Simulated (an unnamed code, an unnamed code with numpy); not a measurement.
# Si: band edges, effective masses and transport, part 2 of 3

Aim: where do the bands of Si have their extrema, how heavy are electrons and holes, and what Seebeck coefficient follows?

unnamed code; DFT r2SCAN, scalar-relativistic, plane waves, PAW; PAW set soft_1.

So far, gap on the ground-state mesh (eV): step 2 (a first look on a coarse mesh) 0.905; step 3 (relaxing cell and atoms, k-mesh 8×8×8, smearing width 0.02 eV) 0.812. The relaxed cell has a = 5.444 Å (conventional setting).

## 7. Search between mesh points

input.yaml reads:

```yaml
crystal:
  lattice:
    - [0.0, 2.7220403319, 2.7220403319]
    - [2.7220403319, 0.0, 2.7220403319]
    - [2.7220403319, 2.7220403319, 0.0]
  atoms:
    - { symbol: Si, position: [0.0, 0.0, 0.0] }
    - { symbol: Si, position: [0.25, 0.25, 0.25] }
kpoints:
  mp_grid: { grid: [8, 8, 8] }
hamiltonian:
  xc: r2scan
  pseudopotentials: { kind: paw, paw: { folder: soft_1 } }
scf:
  occupations: { method: gaussian, width: 0.01 }
  n_extra_bands: 8
output:
  eigenvalues: true
  eigenstates:
    kpoints:
      - [0.0, 0.421773638, 0.421773638]
      - [0.0, 0.429792392, 0.429792392]
      - [0.008018754, 0.421773638, 0.429792392]
      - [0.008018754, 0.429792392, 0.421773638]
      - [0.005670115, 0.427443753, 0.433113869]
      - [-0.005670115, 0.427443753, 0.421773638]
      - [0.005670115, 0.433113869, 0.427443753]
      - [-0.005670115, 0.421773638, 0.427443753]
      - [0.01134023, 0.427443753, 0.427443753]
      - [0.0, 0.416103523, 0.427443753]
      - [0.0, 0.413754885, 0.413754885]
      - [-0.008018754, 0.421773638, 0.413754885]
      - [-0.008018754, 0.413754885, 0.421773638]
      - [-0.005670115, 0.416103523, 0.410433408]
      - [0.005670115, 0.416103523, 0.421773638]
      - [-0.005670115, 0.410433408, 0.416103523]
      - [0.005670115, 0.421773638, 0.416103523]
      - [-0.01134023, 0.416103523, 0.416103523]
      - [0.0, 0.427443753, 0.416103523]
checkpoint:
  read: start.run
  write: ck
  compress: false
  write_wavefunctions: false
  write_every: 100000
```

Command:

```
$ dft run input.yaml --threads 4 --pin off --max-ram 9216MiB --backend cpu --events-out ev --progress --plain --runs-dir out
```

Numbers of over 12 decimals in the logs are rounded to 6 here.

The log of the run:

```text
[...]
Crystal: 2 atoms, lattice volume = 40.338 Å³
Basis set: ecut = 500 eV, 965 PW (Γ), exchange–correlation on 120×120×120 points (64 copies of the dense FFT grid, shifted against one another)
Bands: 12, of which v1, the nominal top of the filled ones, is band 4 counted from 1 (3 counted from 0)
Symmetry: 48 space group operations
[...]
k-points: 29 of 512
[...]
Fermi energy:    6.475123 eV
[...]
--- Band table (eV; the first three rows and the last of 29) ---
  k-point 0: bands = [-6.4183, 6.0692, 6.0692, 6.0692, 8.8070, 8.8070, 8.8070, 9.9559, ... 4 higher]
  k-point 1: bands = [-6.2047, 4.4307, 5.7644, 5.7644, 8.8372, 9.2547, 9.2547, 11.2714, ... 4 higher]
  k-point 2: bands = [-5.5819, 2.0035, 5.2655, 5.2655, 8.3992, 9.8064, 9.8064, 13.5538, ... 4 higher]
  k-point 28: bands = [-1.9073, -1.9073, 2.0645, 2.0645, 10.6588, 10.6588, 11.4552, 11.4552, ... 4 higher]
[key lines of the parts left out:]
SCF converged after 2 iterations
Free energy (F): -1278.129606 eV
```

Run time: 1.6 s. Hardware: 4 threads of AMD EPYC (Zen 3), shared host; peak memory 0.38 GiB; 4.3 s of CPU time.

## 8. Curvature at the band edges

Central differences along 13 directions give the curvature at each extremum. Two step lengths are used, which the caption names.

input.yaml, the sections that differ from step 7:

```yaml
output:
  eigenvalues: true
  eigenstates:
    kpoints:
      - [0.0, 0.418736482, 0.418736482]
      - [0.0, 0.422202291, 0.422202291]
      - [0.003465809, 0.418736482, 0.422202291]
      - [0.003465809, 0.422202291, 0.418736482]
      - [0.002450697, 0.421187179, 0.423637877]
      - [-0.002450697, 0.421187179, 0.418736482]
      - [0.002450697, 0.423637877, 0.421187179]
      - [-0.002450697, 0.418736482, 0.421187179]
      [... 98 more points cut here ...]
# crystal, kpoints, hamiltonian, scf, checkpoint: as in step 7
```

The log of the run:

```text
[...]
Crystal: 2 atoms, lattice volume = 40.338 Å³
Basis set: ecut = 500 eV, 965 PW (Γ), exchange–correlation on 120×120×120 points (64 copies of the dense FFT grid, shifted against one another)
Bands: 12, of which v1, the nominal top of the filled ones, is band 4 counted from 1 (3 counted from 0)
Symmetry: 48 space group operations
[...]
k-points: 29 of 512
[...]
SCF iter   2: F=-1278.129606 eV  HF=-1278.129606 eV  |F-HF|=1.36e-12  |Δ(HF+E_count)|=   5.42e-9  Δρ=8.51e-8  dr2=1.76e-12  dr2_τ=8.43e-14  ethr=1.00e-12  ⟨swp⟩=5.2  Hψ=1422  notcnv=0
SCF 1 converged in 2 iterations: F = -1278.129606 eV  dr2 = 1.76e-12
[...]
SCF converged after 2 iterations
Free energy (F): -1278.129606 eV
[...]
Internal energy: -1278.129606 eV  (E = F + TS)
E sigma→0 (E₀):  -1278.129606 eV
Fermi energy:    6.475123 eV
[...]
--- Band table (eV; the first three rows and the last of 29) ---
  k-point 0: bands = [-6.4183, 6.0692, 6.0692, 6.0692, 8.8070, 8.8070, 8.8070, 9.9559, ... 4 higher]
  k-point 1: bands = [-6.2047, 4.4307, 5.7644, 5.7644, 8.8372, 9.2547, 9.2547, 11.2714, ... 4 higher]
  k-point 2: bands = [-5.5819, 2.0035, 5.2655, 5.2655, 8.3992, 9.8064, 9.8064, 13.5538, ... 4 higher]
  k-point 28: bands = [-1.9073, -1.9073, 2.0645, 2.0645, 10.6588, 10.6588, 11.4552, 11.4552, ... 4 higher]
```

It took 2.5 s on 4 threads; peak memory 0.37 GiB; 7.6 s of CPU time.

This step gave:

* gap: 0.7713 eV
* least direct gap at the extrema: 2.738 eV

Principal masses from central differences at 0.008 and 0.03 1/Å; none where several bands meet, where no mass tensor could be fitted or where the gap at the point is too small for a parabola. Band extrema:

```
      band     point  k1      k2      k3  valleys in the zone  degeneracy  E - E_VBM (eV)  direct gap there (eV)  m1 (m_e)  m2 (m_e)  m3 (m_e)  DOS mass of one valley (m_e)  conductivity mass (m_e)  non-parabolicity (1/eV)
conduction  Γ-X 0.84   0  0.4187  0.4187                    6           1          0.7713                  3.663     0.191     0.191     0.934                         0.324                     0.26                        -
   valence         Γ   0       0       0                    1           3               0                  2.738         -         -         -                             -                        -                        -
```

Cartesian directions of the cell. Directional masses, by row:

```
      band     point  branch from the edge  offset from the edge (eV)  m along 100 (m_e)  m along 010 (m_e)  m along 001 (m_e)  m along 110 (m_e)  m along 101 (m_e)  m along 011 (m_e)  m along 111 (m_e)
conduction  Γ-X 0.84                     1                          0              0.934              0.191              0.191              0.317              0.317              0.191               0.26
   valence         Γ                     1                          0              0.252              0.252              0.252               2.45               2.45               2.45               0.63
   valence         Γ                     2                          0              0.252              0.252              0.252              0.252              0.252              0.252               0.63
   valence         Γ                     3                          0              0.172              0.172              0.172              0.107              0.107              0.107             0.0947
```

Band alignment, in eV, zero at the valence-band maximum:

```
                     energy (eV)
conduction Γ-X 0.84         0.77
          valence Γ         0.00
          valence Γ         0.00
          valence Γ         0.00
```

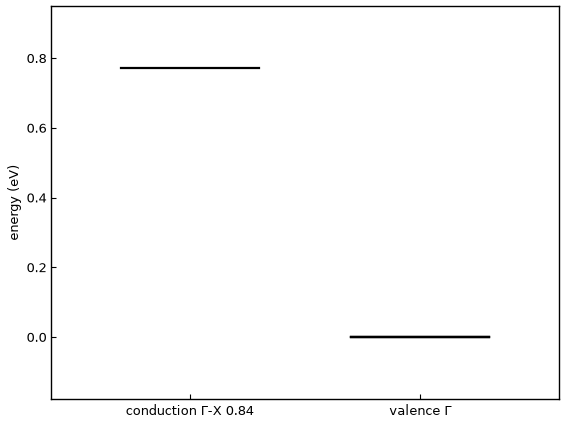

Band alignment.

The refined gap is 0.771 eV, 41 meV under the value on the ground-state mesh, which misses an extremum. The valence top is threefold here, which spin–orbit coupling would split.

## 9. Transport from the interpolated bands

Boltzmann transport with one relaxation time: doping only moves the chemical potential, and τ drops out of the Seebeck and Hall coefficients.

This step: DFT r2SCAN, scalar-relativistic, plane waves, PAW; PAW set soft_1 (unnamed code with numpy post-processing).

Numbers from this step:

```
hole density-of-states mass at 300 K     : 0.903 m_e, all valleys
electron density-of-states mass at 300 K : 1.07 m_e, all valleys; rough where light
gap used                                 : 0.7713 eV
```

(Part 2 of 3 ends here.)

[Launcher and loader lines and one remark on files are left out of these logs.]

[Logs are printed without paths, hosts, clocks, repeated set-up lines and the standing remarks that a program may print on its own settings, such as how far it seeks lower states.]

[Hosts, paths, dates, database ids (printed as entryN), source tags and the programs' standing remarks are cut or masked in the printed files.]
